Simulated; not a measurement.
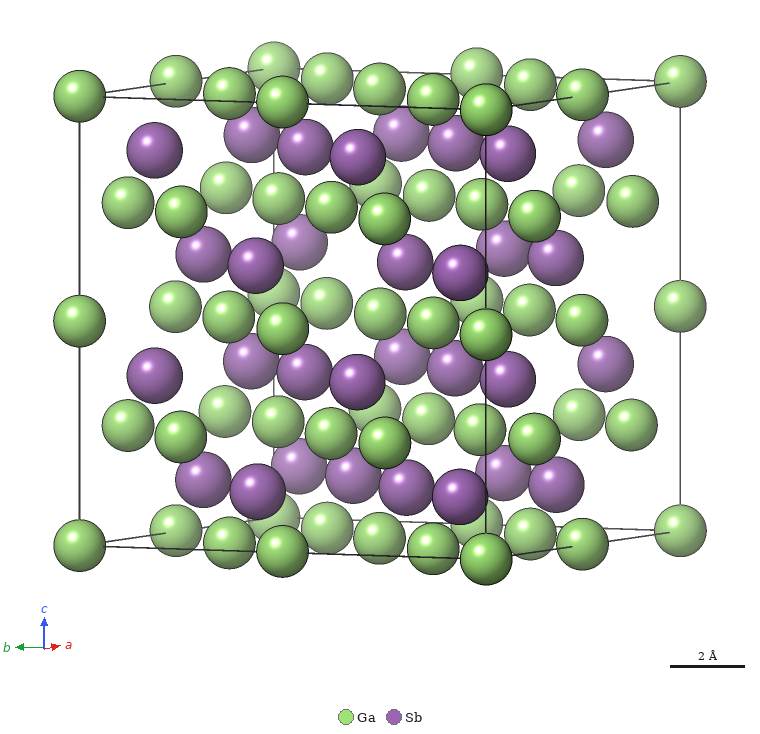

**Figure 1.** The input geometry (spheres-only view of the cell of the calculation, seen at an oblique angle). An atom can appear more than once, as a periodic image.

# Ga$_{32}$Sb$_{31}$ (charge +3): geometry relaxation (part 1 of 2)

Ga$_{32}$Sb$_{31}$ (defect cell, 63 atoms in the cell, total charge +3), computed with DFT, PBEsol, PAW, plane waves.

The input:
```yaml
crystal:
  lattice:
    - [12.226787, 0.000000, 0.000000]
    - [0.000000, 12.226787, 0.000000]
    - [0.000000, 0.000000, 12.226787]
  atoms:
    - { symbol: Ga, position: [0.001902, 0.000224, 0.000138] }
    - { symbol: Ga, position: [0.999488, 0.999482, 0.499840] }
    - { symbol: Ga, position: [0.998048, 0.499455, 0.002513] }
    - { symbol: Ga, position: [0.998260, 0.498973, 0.498088] }
    - { symbol: Ga, position: [0.500860, 0.001787, 0.001925] }
    - { symbol: Ga, position: [0.497998, 0.001788, 0.500462] }
    - { symbol: Ga, position: [0.499945, 0.500636, 0.999958] }
    - { symbol: Ga, position: [0.502403, 0.499874, 0.499183] }
    - { symbol: Ga, position: [0.248321, 0.248433, 0.000044] }
    - { symbol: Ga, position: [0.249868, 0.248841, 0.502678] }
    - { symbol: Ga, position: [0.250210, 0.750593, 0.997976] }
    - { symbol: Ga, position: [0.249362, 0.751837, 0.500708] }
    - { symbol: Ga, position: [0.749990, 0.248842, 0.001353] }
    - { symbol: Ga, position: [0.748220, 0.250433, 0.499935] }
    - { symbol: Ga, position: [0.751915, 0.749425, 0.999395] }
    - { symbol: Ga, position: [0.750350, 0.750080, 0.499556] }
    - { symbol: Ga, position: [0.249703, 0.999733, 0.251718] }
    - { symbol: Ga, position: [0.248577, 0.999151, 0.747688] }
    - { symbol: Ga, position: [0.250912, 0.500833, 0.248868] }
    - { symbol: Ga, position: [0.249113, 0.498868, 0.752549] }
    - { symbol: Ga, position: [0.748528, 0.999696, 0.251549] }
    - { symbol: Ga, position: [0.750451, 0.997596, 0.749139] }
    - { symbol: Ga, position: [0.749599, 0.499389, 0.250215] }
    - { symbol: Ga, position: [0.751172, 0.498580, 0.747303] }
    - { symbol: Ga, position: [0.000475, 0.248750, 0.251235] }
    - { symbol: Ga, position: [0.998658, 0.248587, 0.749958] }
    - { symbol: Ga, position: [0.001081, 0.751307, 0.249419] }
    - { symbol: Ga, position: [0.001834, 0.750215, 0.750242] }
    - { symbol: Ga, position: [0.500644, 0.253878, 0.249185] }
    - { symbol: Ga, position: [0.499214, 0.248439, 0.750906] }
    - { symbol: Ga, position: [0.499792, 0.749736, 0.251943] }
    - { symbol: Ga, position: [0.499864, 0.748775, 0.748586] }
    - { symbol: Sb, position: [0.126379, 0.124023, 0.127010] }
    - { symbol: Sb, position: [0.123828, 0.121800, 0.625648] }
    - { symbol: Sb, position: [0.128663, 0.623069, 0.123705] }
    - { symbol: Sb, position: [0.124025, 0.625652, 0.626659] }
    - { symbol: Sb, position: [0.626050, 0.125844, 0.122690] }
    - { symbol: Sb, position: [0.621758, 0.125355, 0.627467] }
    - { symbol: Sb, position: [0.624626, 0.624594, 0.127804] }
    - { symbol: Sb, position: [0.378173, 0.375869, 0.124260] }
    - { symbol: Sb, position: [0.372620, 0.376695, 0.626325] }
    - { symbol: Sb, position: [0.373116, 0.873428, 0.126895] }
    - { symbol: Sb, position: [0.372125, 0.872253, 0.628626] }
    - { symbol: Sb, position: [0.875994, 0.375409, 0.125420] }
    - { symbol: Sb, position: [0.877210, 0.374123, 0.624810] }
    - { symbol: Sb, position: [0.873421, 0.877011, 0.125493] }
    - { symbol: Sb, position: [0.872606, 0.875005, 0.624016] }
    - { symbol: Sb, position: [0.376635, 0.126026, 0.372841] }
    - { symbol: Sb, position: [0.376591, 0.125998, 0.874844] }
    - { symbol: Sb, position: [0.376666, 0.625649, 0.373970] }
    - { symbol: Sb, position: [0.376533, 0.624075, 0.874665] }
    - { symbol: Sb, position: [0.874339, 0.122909, 0.375632] }
    - { symbol: Sb, position: [0.875887, 0.123663, 0.874502] }
    - { symbol: Sb, position: [0.873514, 0.623292, 0.376814] }
    - { symbol: Sb, position: [0.874637, 0.625920, 0.873393] }
    - { symbol: Sb, position: [0.124274, 0.375587, 0.375091] }
    - { symbol: Sb, position: [0.127077, 0.375822, 0.875457] }
    - { symbol: Sb, position: [0.123642, 0.873766, 0.374368] }
    - { symbol: Sb, position: [0.122838, 0.873695, 0.875883] }
    - { symbol: Sb, position: [0.622777, 0.373876, 0.374596] }
    - { symbol: Sb, position: [0.625100, 0.372633, 0.875183] }
    - { symbol: Sb, position: [0.625606, 0.876305, 0.375026] }
    - { symbol: Sb, position: [0.626660, 0.875383, 0.878290] }
  symmetry: { detect: false }
kpoints:
  mp_grid: { grid: [1, 1, 1], shift: [0.25, 0.25, 0.25] }
hamiltonian:
  xc: pbesol
total_charge: 3
scf:
  occupations: { method: fermi_dirac, width: 0.01 }
relax:
  f_tol: 0.03
  max_steps: 80
  escape_saddle: false
  adjacent_minimum: "off"
output:
  forces: true
  eigenvalues: true
  populations: true
  charged_corrections: { epsilon: 15.7 }
  write_density: true
  write_potential: true
  elf: true
  volumetric_format: npy
```

Run on 1 × NVIDIA H100 80GB HBM3, 4 threads of AMD EPYC, 41 GiB of memory available, shared host.

Command:
```bash
dft run in.yaml --threads 4 --pin off --max-ram 38950MiB --runs-dir r --events-out ev --progress --plain --backend cuda --devices 0, --max-vram 37GiB
```

What the program printed:
```
Pseudopotentials: kind: paw
Functional definition: PBEsol
  exchange = pbesol_x
  correlation = pbesol_c
Crystal: 63 atoms, lattice volume = 1827.835 Å³
Basis set: ecut = 420 eV, 35729 PW (Γ), exchange–correlation on 180×180×180 points (8 copies of the dense FFT grid, shifted against one another)
Bands: 527, of which v1, the nominal top of the filled ones, is band 439 counted from 1 (438 counted from 0)
Symmetry: 1 space group operations
k-points: 1
Non-local potential: Ga, projectors of the file, l = 0: 2, l = 1: 2, l = 2: 3, l = 3: 1
Non-local potential: Sb, projectors of the file, l = 0: 2, l = 1: 2, l = 2: 2, l = 3: 2
PAW form: soft (Blöchl's): semilocal exchange-correlation on the pseudo side does not see the compensation charge
PAW frozen core: Ga, regenerated for the run's functional, and the local potential with it (the file was generated under x = pbe(κ = 0.804, μ = 0.2195149727645171), c = pbe(β = 0.06672455060314922))
PAW frozen core: Sb, regenerated for the run's functional, and the local potential with it (the file was generated under x = pbe(κ = 0.804, μ = 0.2195149727645171), c = pbe(β = 0.06672455060314922))
PAW one-centre angular grid: Ga, 590 points (default); XC on 64 Gauss nodes
PAW one-centre angular grid: Sb, 590 points (default); XC on 64 Gauss nodes
Initial density: superposition of atomic densities (neutral atoms scaled as one to the charged cell's electrons: chi_scale 0, normalization atom), corrected by the library's trained network
Initial wavefunctions: pseudopotential atomic-orbital guess
Functional: x = pbesol(κ = 0.804, μ = 0.12345679012345678), c = pbesol(β = 0.046)
SCF iter   1: F=—  HF=-318459.657011 eV  |F-HF|=—  |Δ(HF+E_count)|=         —  Δρ=1.17e-2  dr2=5.18e0  ethr=1.77e-3  ⟨swp⟩=6.0  Hψ=1923  notcnv=0  defer=4
preconditioner: auto → LDOS  [insulator: Δε(μ)=0.068 eV  Ē_g=13.927 eV  σ=0.010 eV  W_gap=0.93  n_scr=460 (ndim 8)  ℏωp=20.7 eV  f_vac=0.093  D(μ)=15.90/eV (n_scr^D=56)  ε∞_Penn≈3.2  β→1.0]
SCF iter   2: F=—  HF=-318459.567751 eV  |F-HF|=—  |Δ(HF+E_count)|=   8.93e-2  Δρ=9.53e-3  dr2=1.45e0  ethr=5.90e-4  ⟨swp⟩=3.0  Hψ=1243  notcnv=0  defer=83
SCF iter   3: F=—  HF=-318458.878992 eV  |F-HF|=—  |Δ(HF+E_count)|=   6.89e-1  Δρ=1.81e-3  dr2=8.98e-2  ethr=1.65e-4  ⟨swp⟩=2.0  Hψ=733  notcnv=0  defer=83
SCF iter   4: F=—  HF=-318458.844233 eV  |F-HF|=—  |Δ(HF+E_count)|=   3.48e-2  Δρ=7.76e-4  dr2=4.12e-2  ethr=1.02e-5  ⟨swp⟩=2.0  Hψ=733  notcnv=0  defer=83
SCF iter   5: F=—  HF=-318458.846827 eV  |F-HF|=—  |Δ(HF+E_count)|=   2.59e-3  Δρ=4.66e-4  dr2=2.23e-2  ethr=4.69e-6  ⟨swp⟩=3.0  Hψ=728  notcnv=0  defer=83
SCF iter   6: F=—  HF=-318458.841107 eV  |F-HF|=—  |Δ(HF+E_count)|=   5.72e-3  Δρ=3.26e-4  dr2=1.06e-2  ethr=2.54e-6  ⟨swp⟩=2.0  Hψ=816  notcnv=0  defer=83
SCF iter   7: F=—  HF=-318458.839959 eV  |F-HF|=—  |Δ(HF+E_count)|=   1.15e-3  Δρ=2.49e-4  dr2=4.83e-3  ethr=1.21e-6  ⟨swp⟩=2.0  Hψ=733  notcnv=0  defer=83
SCF iter   8: F=—  HF=-318458.839207 eV  |F-HF|=—  |Δ(HF+E_count)|=   7.52e-4  Δρ=1.41e-4  dr2=1.89e-3  ethr=5.51e-7  ⟨swp⟩=2.0  Hψ=729  notcnv=0  defer=83
SCF iter   9: F=—  HF=-318458.839025 eV  |F-HF|=—  |Δ(HF+E_count)|=   1.82e-4  Δρ=9.57e-5  dr2=8.64e-4  ethr=2.15e-7  ⟨swp⟩=2.0  Hψ=729  notcnv=0  defer=83
SCF iter  10: F=—  HF=-318458.838931 eV  |F-HF|=—  |Δ(HF+E_count)|=   9.35e-5  Δρ=5.80e-5  dr2=3.32e-4  ethr=9.84e-8  ⟨swp⟩=2.0  Hψ=538  notcnv=0  defer=83
SCF iter  11: F=—  HF=-318458.838889 eV  |F-HF|=—  |Δ(HF+E_count)|=   4.22e-5  Δρ=2.97e-5  dr2=6.49e-5  ethr=3.79e-8  ⟨swp⟩=2.0  Hψ=729  notcnv=0  defer=83
SCF iter  12: F=—  HF=-318458.838884 eV  |F-HF|=—  |Δ(HF+E_count)|=   4.73e-6  Δρ=2.10e-5  dr2=2.66e-5  ethr=2.56e-9  ⟨swp⟩=19.0  Hψ=6405  notcnv=0
SCF iter  13: F=-318458.838871 eV  HF=-318458.838881 eV  |F-HF|=1.05e-5  |Δ(HF+E_count)|=   3.40e-6  Δρ=1.11e-5  dr2=1.09e-5  ethr=2.56e-9  ⟨swp⟩=12.0  Hψ=5332  notcnv=0
SCF 1 converged in 13 iterations: F = -318458.838871 eV  dr2 = 1.09e-5
  greatest PAW one-centre occupation: 0.996 electrons in one spin orbital (limit 2), on the Sb atom at site 42 (counted from 0), in its partial waves of l = 2
relax step   1: F+E_penalty+E_count = -318458.83887051 eV  Δ(F+E_penalty+E_count) = +0.000e0 eV  max|allowed force component| = 6.092e-1 eV/Å  Δτ_max = 0.0000 Å  (13 SCF iters, dr2 threshold 2.25e-5 eV, accepted)
Initial density: handed on by an earlier stage of this run
Initial wavefunctions: those handed on with the density
iter 1 solved again at ethr=4.97e-5 eV; its pass at ethr=3.10e-3 eV (dr2=4.36e-1 eV) is discarded
SCF iter   1: F=—  HF=-318459.242079 eV  |F-HF|=—  |Δ(HF+E_count)|=         —  Δρ=6.97e-3  dr2=4.46e-1  ethr=4.97e-5  ⟨swp⟩=2.0  Hψ=1543  notcnv=0  defer=83
preconditioner: auto → LDOS  [metal: Δε(μ)=0.002 eV  Ē_g=13.613 eV  σ=0.010 eV  W_gap=0.04  n_scr=460 (ndim 8)  ℏωp=20.7 eV  f_vac=0.082  D(μ)=99.82/eV (n_scr^D=948)  β→1.0]
SCF iter   2: F=—  HF=-318459.176772 eV  |F-HF|=—  |Δ(HF+E_count)|=   6.53e-2  Δρ=2.33e-3  dr2=1.23e-1  ethr=4.97e-5  ⟨swp⟩=3.0  Hψ=892  notcnv=0  defer=83
SCF iter   3: F=—  HF=-318459.149513 eV  |F-HF|=—  |Δ(HF+E_count)|=   2.73e-2  Δρ=7.55e-4  dr2=3.16e-2  ethr=1.40e-5  ⟨swp⟩=3.0  Hψ=892  notcnv=0  defer=83
SCF iter   4: F=—  HF=-318459.149066 eV  |F-HF|=—  |Δ(HF+E_count)|=   4.47e-4  Δρ=4.82e-4  dr2=1.42e-2  ethr=3.60e-6  ⟨swp⟩=2.0  Hψ=888  notcnv=0  defer=83
relax step   2: F+E_penalty+E_count = -318459.14196510 eV  Δ(F+E_penalty+E_count) = -3.031e-1 eV  max|allowed force component| = 5.354e-1 eV/Å  Δτ_max = 0.1937 Å  (12 SCF iters, dr2 threshold 2.32e-5 eV, accepted)
preconditioner: auto → LDOS  [metal: Δε(μ)=0.004 eV  Ē_g=13.599 eV  σ=0.010 eV  W_gap=0.10  n_scr=460 (ndim 8)  ℏωp=20.7 eV  f_vac=0.082  D(μ)=99.04/eV (n_scr^D=948)  β→1.0]
relax step   3: F+E_penalty+E_count = -318459.39124154 eV  Δ(F+E_penalty+E_count) = -2.493e-1 eV  max|allowed force component| = 1.618e-1 eV/Å  Δτ_max = 0.1803 Å  (10 SCF iters, dr2 threshold 1.79e-5 eV, accepted)
preconditioner: auto → LDOS  [metal: Δε(μ)=0.004 eV  Ē_g=13.597 eV  σ=0.010 eV  W_gap=0.11  n_scr=460 (ndim 8)  ℏωp=20.7 eV  f_vac=0.083  D(μ)=98.79/eV (n_scr^D=948)  β→1.0]
relax step   4: F+E_penalty+E_count = -318459.43611414 eV  Δ(F+E_penalty+E_count) = -4.487e-2 eV  max|allowed force component| = 5.757e-2 eV/Å  Δτ_max = 0.1949 Å  (13 SCF iters, dr2 threshold 2.39e-6 eV, accepted)
preconditioner: auto → LDOS  [metal: Δε(μ)=0.005 eV  Ē_g=13.592 eV  σ=0.010 eV  W_gap=0.12  n_scr=460 (ndim 8)  ℏωp=20.7 eV  f_vac=0.083  D(μ)=98.45/eV (n_scr^D=924)  β→1.0]
relax step   5: F+E_penalty+E_count = -318459.44206508 eV  Δ(F+E_penalty+E_count) = -5.951e-3 eV  max|allowed force component| = 3.421e-2 eV/Å  Δτ_max = 0.0368 Å  (13 SCF iters, accepted)
preconditioner: auto → LDOS  [metal: Δε(μ)=0.007 eV  Ē_g=13.590 eV  σ=0.010 eV  W_gap=0.16  n_scr=460 (ndim 8)  ℏωp=20.7 eV  f_vac=0.082  D(μ)=97.35/eV (n_scr^D=924)  β→1.0]
relax step   6: F+E_penalty+E_count = -318459.44334603 eV  Δ(F+E_penalty+E_count) = -1.281e-3 eV  max|allowed force component| = 1.300e-2 eV/Å  Δτ_max = 0.0238 Å  (12 SCF iters, accepted)
preconditioner: auto → LDOS  [metal: Δε(μ)=0.009 eV  Ē_g=13.589 eV  σ=0.010 eV  W_gap=0.21  n_scr=460 (ndim 8)  ℏωp=20.7 eV  f_vac=0.082  D(μ)=95.46/eV (n_scr^D=894)  β→1.0]
relax step   7: F+E_penalty+E_count = -318459.44394848 eV  Δ(F+E_penalty+E_count) = -6.024e-4 eV  max|allowed force component| = 1.504e-2 eV/Å  Δτ_max = 0.0183 Å  (11 SCF iters, accepted)
preconditioner: auto → LDOS  [insulator: Δε(μ)=0.043 eV  Ē_g=13.595 eV  σ=0.010 eV  W_gap=0.79  n_scr=460 (ndim 8)  ℏωp=20.7 eV  f_vac=0.082  D(μ)=37.16/eV (n_scr^D=202)  ε∞_Penn≈3.3  β→1.0]
relax step   8: F+E_penalty+E_count = -318459.44801187 eV  Δ(F+E_penalty+E_count) = -4.063e-3 eV  max|allowed force component| = 6.816e-2 eV/Å  Δτ_max = 0.1952 Å  (14 SCF iters, accepted)
preconditioner: auto → LDOS  [insulator: Δε(μ)=0.035 eV  Ē_g=13.587 eV  σ=0.010 eV  W_gap=0.70  n_scr=460 (ndim 8)  ℏωp=20.7 eV  f_vac=0.082  D(μ)=51.21/eV (n_scr^D=364)  ε∞_Penn≈3.3  β→1.0]
relax step   9: F+E_penalty+E_count = -318459.45351187 eV  Δ(F+E_penalty+E_count) = -5.500e-3 eV  max|allowed force component| = 6.209e-2 eV/Å  Δτ_max = 0.0349 Å  (7 SCF iters, dr2 threshold 4.65e-6 eV, accepted)
preconditioner: auto → LDOS  [insulator: Δε(μ)=0.067 eV  Ē_g=13.594 eV  σ=0.010 eV  W_gap=0.93  n_scr=460 (ndim 8)  ℏωp=20.7 eV  f_vac=0.083  D(μ)=13.25/eV (n_scr^D=32)  ε∞_Penn≈3.3  β→1.0]
relax step  10: F+E_penalty+E_count = -318459.47676721 eV  Δ(F+E_penalty+E_count) = -2.326e-2 eV  max|allowed force component| = 5.546e-2 eV/Å  Δτ_max = 0.1939 Å  (7 SCF iters, dr2 threshold 3.20e-6 eV, accepted)
preconditioner: auto → LDOS  [insulator: Δε(μ)=0.075 eV  Ē_g=13.591 eV  σ=0.010 eV  W_gap=0.95  n_scr=460 (ndim 8)  ℏωp=20.7 eV  f_vac=0.083  D(μ)=9.08/eV (n_scr^D=26)  ε∞_Penn≈3.3  β→1.0]
relax step  11: F+E_penalty+E_count = -318459.47893428 eV  Δ(F+E_penalty+E_count) = -2.167e-3 eV  max|allowed force component| = 7.723e-2 eV/Å  Δτ_max = 0.1625 Å  (7 SCF iters, dr2 threshold 2.45e-6 eV, accepted)
preconditioner: auto → LDOS  [insulator: Δε(μ)=0.050 eV  Ē_g=13.599 eV  σ=0.010 eV  W_gap=0.85  n_scr=460 (ndim 8)  ℏωp=20.7 eV  f_vac=0.084  D(μ)=27.72/eV (n_scr^D=146)  ε∞_Penn≈3.3  β→1.0]
relax step  12: F+E_penalty+E_count = -318459.47999537 eV  Δ(F+E_penalty+E_count) = -1.061e-3 eV  max|allowed force component| = 7.671e-2 eV/Å  Δτ_max = 0.1009 Å  (7 SCF iters, dr2 threshold 4.76e-6 eV, accepted)
preconditioner: auto → LDOS  [insulator: Δε(μ)=0.060 eV  Ē_g=13.594 eV  σ=0.010 eV  W_gap=0.90  n_scr=460 (ndim 8)  ℏωp=20.7 eV  f_vac=0.084  D(μ)=18.25/eV (n_scr^D=80)  ε∞_Penn≈3.3  β→1.0]
relax step  13: F+E_penalty+E_count = -318459.49370113 eV  Δ(F+E_penalty+E_count) = -1.371e-2 eV  max|allowed force component| = 8.273e-2 eV/Å  Δτ_max = 0.0725 Å  (6 SCF iters, dr2 threshold 5.81e-6 eV, accepted)
preconditioner: auto → LDOS  [insulator: Δε(μ)=0.099 eV  Ē_g=13.592 eV  σ=0.010 eV  W_gap=0.99  n_scr=460 (ndim 8)  ℏωp=20.7 eV  f_vac=0.084  D(μ)=2.80/eV (n_scr^D=6)  ε∞_Penn≈3.3  β→1.0]
relax step  14: F+E_penalty+E_count = -318459.52502955 eV  Δ(F+E_penalty+E_count) = -3.133e-2 eV  max|allowed force component| = 1.124e-1 eV/Å  Δτ_max = 0.1938 Å  (7 SCF iters, dr2 threshold 6.75e-6 eV, accepted)
preconditioner: auto → Resta (q_TF=auto, 2.414 Å⁻¹)  ε∞=3.3  [insulator: Δε(μ)=0.104 eV  Ē_g=13.591 eV  σ=0.010 eV  W_gap=0.99  n_scr=460 (ndim 8)  ℏωp=20.7 eV  f_vac=0.084  D(μ)=2.21/eV (n_scr^D=0)  ε∞_Penn≈3.3]
relax step  15: F+E_penalty+E_count = -318459.55092244 eV  Δ(F+E_penalty+E_count) = -2.589e-2 eV  max|allowed force component| = 8.366e-2 eV/Å  Δτ_max = 0.1972 Å  (6 SCF iters, dr2 threshold 1.26e-5 eV, accepted)
preconditioner: auto → LDOS  [insulator: Δε(μ)=0.094 eV  Ē_g=13.587 eV  σ=0.010 eV  W_gap=0.98  n_scr=460 (ndim 8)  ℏωp=20.7 eV  f_vac=0.085  D(μ)=3.60/eV (n_scr^D=6)  ε∞_Penn≈3.3  β→1.0]
relax step  16: F+E_penalty+E_count = -318459.56501686 eV  Δ(F+E_penalty+E_count) = -1.409e-2 eV  max|allowed force component| = 6.280e-2 eV/Å  Δτ_max = 0.1509 Å  (7 SCF iters, dr2 threshold 3.88e-6 eV, accepted)
preconditioner: auto → LDOS  [insulator: Δε(μ)=0.095 eV  Ē_g=13.586 eV  σ=0.010 eV  W_gap=0.98  n_scr=460 (ndim 8)  ℏωp=20.7 eV  f_vac=0.085  D(μ)=3.47/eV (n_scr^D=6)  ε∞_Penn≈3.3  β→1.0]
SCF 17 converged in 6 iterations: F = -318459.568848 eV  dr2 = 1.45e-6
  greatest PAW one-centre occupation: 0.996 electrons in one spin orbital (limit 2), on the Sb atom at site 49 (counted from 0), in its partial waves of l = 2
relax step  17: F+E_penalty+E_count = -318459.56884753 eV  Δ(F+E_penalty+E_count) = -3.831e-3 eV  max|allowed force component| = 2.808e-2 eV/Å  Δτ_max = 0.0429 Å  (6 SCF iters, dr2 threshold 2.19e-6 eV, accepted)
iter 1 solved again at ethr=1.65e-10 eV; its pass at ethr=3.10e-3 eV (dr2=1.45e-6 eV) is discarded
SCF iter   1: F=—  HF=-318459.568843 eV  |F-HF|=—  |Δ(HF+E_count)|=         —  Δρ=6.05e-6  dr2=1.45e-6  ethr=1.65e-10  ⟨swp⟩=1.0  Hψ=1222  notcnv=0
preconditioner: auto → LDOS  [insulator: Δε(μ)=0.094 eV  Ē_g=13.585 eV  σ=0.010 eV  W_gap=0.98  n_scr=460 (ndim 8)  ℏωp=20.7 eV  f_vac=0.085  D(μ)=3.52/eV (n_scr^D=6)  ε∞_Penn≈3.3  β→1.0]
SCF iter   2: F=—  HF=-318459.568850 eV  |F-HF|=—  |Δ(HF+E_count)|=   6.41e-6  Δρ=6.85e-6  dr2=7.57e-6  ethr=1.65e-10  ⟨swp⟩=3.0  Hψ=887  notcnv=0
SCF iter   3: F=—  HF=-318459.568849 eV  |F-HF|=—  |Δ(HF+E_count)|=   1.18e-6  Δρ=2.15e-6  dr2=1.05e-6  ethr=1.65e-10  ⟨swp⟩=2.0  Hψ=886  notcnv=0
SCF iter   4: F=—  HF=-318459.568848 eV  |F-HF|=—  |Δ(HF+E_count)|=   1.14e-7  Δρ=1.27e-6  dr2=1.72e-7  ethr=1.20e-10  ⟨swp⟩=2.0  Hψ=859  notcnv=0
SCF iter   5: F=-318459.568848 eV  HF=-318459.568848 eV  |F-HF|=3.78e-9  |Δ(HF+E_count)|=   3.47e-8  Δρ=3.34e-7  dr2=4.16e-9  ethr=1.14e-11  ⟨swp⟩=11.0  Hψ=4120  notcnv=0
SCF 18 converged in 5 iterations: F = -318459.568848 eV  dr2 = 4.16e-9
relax step  18: F+E_penalty+E_count = -318459.56884845 eV  Δ(F+E_penalty+E_count) = -9.227e-7 eV  max|allowed force component| = 2.807e-2 eV/Å  Δτ_max = 0.0000 Å  (5 SCF iters, accepted)
SCF iter   1: F=—  HF=-318459.564276 eV  |F-HF|=—  |Δ(HF+E_count)|=         —  Δρ=7.81e-4  dr2=4.78e-3  ethr=6.55e-6  ⟨swp⟩=4.0  Hψ=912  notcnv=0  defer=81
preconditioner: auto → Resta (q_TF=auto, 2.414 Å⁻¹)  ε∞=3.3  [insulator: Δε(μ)=0.100 eV  Ē_g=13.584 eV  σ=0.010 eV  W_gap=0.99  n_scr=460 (ndim 8)  ℏωp=20.7 eV  f_vac=0.085  D(μ)=2.65/eV (n_scr^D=0)  ε∞_Penn≈3.3]
SCF iter   2: F=—  HF=-318459.563127 eV  |F-HF|=—  |Δ(HF+E_count)|=   1.15e-3  Δρ=3.70e-4  dr2=8.63e-4  ethr=5.45e-7  ⟨swp⟩=2.0  Hψ=895  notcnv=0  defer=81
preconditioner: auto → LDOS  [insulator: Δε(μ)=0.100 eV  Ē_g=13.584 eV  σ=0.010 eV  W_gap=0.99  n_scr=460 (ndim 8)  ℏωp=20.7 eV  f_vac=0.085  D(μ)=2.72/eV (n_scr^D=6)  ε∞_Penn≈3.3  β→1.0]
SCF iter   3: F=—  HF=-318459.566678 eV  |F-HF|=—  |Δ(HF+E_count)|=   3.55e-3  Δρ=9.46e-5  dr2=1.93e-3  ethr=9.83e-8  ⟨swp⟩=2.0  Hψ=865  notcnv=0  defer=81  recentre
SCF iter   4: F=—  HF=-318459.563112 eV  |F-HF|=—  |Δ(HF+E_count)|=   3.57e-3  Δρ=2.52e-5  dr2=1.08e-4  ethr=9.83e-8  ⟨swp⟩=2.0  Hψ=861  notcnv=0  defer=81
SCF iter   5: F=—  HF=-318459.569543 eV  |F-HF|=—  |Δ(HF+E_count)|=   6.43e-3  Δρ=1.39e-5  dr2=2.91e-5  ethr=1.23e-8  ⟨swp⟩=2.0  Hψ=572  notcnv=0  defer=81
SCF iter   6: F=—  HF=-318459.569543 eV  |F-HF|=—  |Δ(HF+E_count)|=   7.23e-7  Δρ=4.80e-6  dr2=6.68e-7  ethr=3.31e-9  ⟨swp⟩=2.0  Hψ=537  notcnv=0  defer=81
SCF iter   7: F=—  HF=-318459.569543 eV  |F-HF|=—  |Δ(HF+E_count)|=   7.27e-8  Δρ=1.87e-6  dr2=2.61e-7  ethr=7.61e-11  ⟨swp⟩=2.0  Hψ=882  notcnv=0  defer=81
SCF iter   8: F=-318459.569543 eV  HF=-318459.569543 eV  |F-HF|=1.22e-8  |Δ(HF+E_count)|=   1.65e-8  Δρ=6.48e-7  dr2=2.01e-8  ethr=1.14e-11  ⟨swp⟩=14.0  Hψ=3597  notcnv=0
SCF 19 converged in 8 iterations: F = -318459.569543 eV  dr2 = 2.01e-8
relax step  19: F+E_penalty+E_count = -318459.56954271 eV  Δ(F+E_penalty+E_count) = -6.943e-4 eV  max|allowed force component| = 2.471e-2 eV/Å  Δτ_max = 0.0341 Å  (8 SCF iters, accepted)
```

Cost: the PBEsol relaxation behind this (63 atoms in its input) took 43 s on one NVIDIA H100 GPU, with 4 threads of AMD EPYC 7R13. The machine was shared with other jobs. The program was a development build.
